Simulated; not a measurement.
# Run report: BCl, single-point calculation

The run: single-point calculation of BCl. Method and program: MP2/def2-TZVPP, RHF.

The geometry was optimised with wB97X-V/def2-SVP.

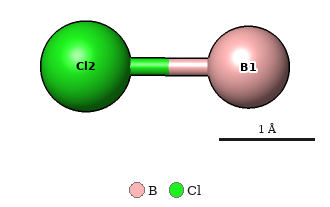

The structure as given in the input (ball-and-stick view, seen on its broad side; atoms are numbered from 1 in the order of the input). Bond lengths as drawn: B–Cl 1.72 Å.

## Summary

```csv
quantity,value
outcome,converged
total energy,−484.408521 hartree
SCF energy,−484.148520 hartree
MP2 energy,−484.408521 hartree
correlation energy,−0.260001 hartree
basis functions,73
SCF solution under orbital rotations,stable within restricted orbitals
hardware,"1 thread of Intel Xeon @ 2.50GHz (Skylake/Cascade Lake), 12 GiB of memory available, shared host"
wall time,0.59 s
peak memory,0.097 GiB
```

## The input
```yaml
crystal:
  periodic: [false, false, false]
  atoms:
    - {symbol: B, position_ang: [-0.085738, -0.553222, 0.705104]}
    - {symbol: Cl, position_ang: [1.330538, -1.517578, 0.783896]}
basis:
  gaussian: {orbitals: def2-TZVPP}
total_charge: 0
magnetization: {spin_polarized: false}
correlation: {method: mp2, frozen_orbitals: {B: 1, Cl: 5}}
```

Launched with:
```bash
dft run molecule.yaml --threads 1 --pin off --max-ram 3480MiB --events-out events.jsonl --progress --plain --runs-dir runs
```

## Output
```
Functional definition: HF
  name "HF"
  exchange = exact_x
  correlation = 0
445 factors; integrals over basis functions are off by at most 1.3e-3 eV
mean field evaluation 1: about -13173.8918 eV, gradient 1.0e1 eV
mean field evaluation 2: about -13173.8932 eV, gradient 1.0e1 eV
mean field evaluation 4: about -13174.3330 eV, gradient 1.6e0 eV
mean field evaluation 8: about -13174.3524 eV, gradient 1.4e-4 eV
mean field -13174.35238292 eV, -484.1485201756 hartree, gradient 2.5e-6 eV, S^2 0.000000; 0 other end points of the search recorded, 0 dependent functions left out; unrestricted orbitals would lower it
mean field evaluation 16: about -13174.3703 eV, gradient 1.2e-1 eV
6 core orbitals not correlated: weight in the atoms' cores, before any rotation towards them, 1.000 or more for the frozen orbitals, at most 0.000 for the correlated occupied ones
reference -13174.35238292 eV, -484.1485201756 hartree; 5, 5 occupied and 62, 62 virtual orbitals, 445 factors
second order -7.07498845 eV of doubles, -0.00000000 eV of singles
Total energy: -13181.42737138 eV, -484.4085212058 hartree
```
